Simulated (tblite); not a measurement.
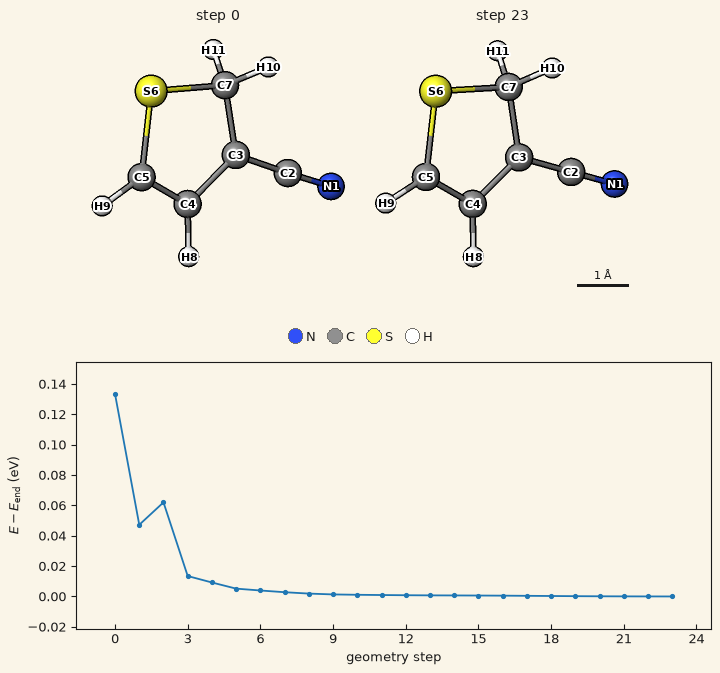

First and last geometry of a relaxation of C₅H₄NS (multiplicity 2), with the history of the run. A ball-and-stick model, seen from a free direction.

Theory: GFN2-xTB geometry optimisation, gas phase in tblite 0.8.0. 

Question: What do the curves and the structures tell?

Answer: It converged. The largest move after the best rigid fit is that of H9, 0.059 Å. By element the largest moves are H 0.059 Å, N 0.055 Å, C 0.051 Å, S 0.016 Å. Among the contacts that change: C3–C4 1.456 → 1.389 Å, C4–C5 1.341 → 1.370 Å, C2–C3 1.404 → 1.384 Å, S6–C7 1.844 → 1.827 Å. Bond angles that change, for instance: C2–C3–C7 124.2° → 120.9°, C4–C5–H9 124.1° → 127.3°, C2–C3–C4 122.5° → 125.5°. Over 23 geometry steps the energy falls by 0.133 eV.

Run time: the GFN2-xTB geometry optimisation behind this (11 atoms in its input) took 0.17 s of wall time on one thread of Arm Neoverse N1, with a peak memory of 0.18 GiB. The host was shared, so the time is rough.
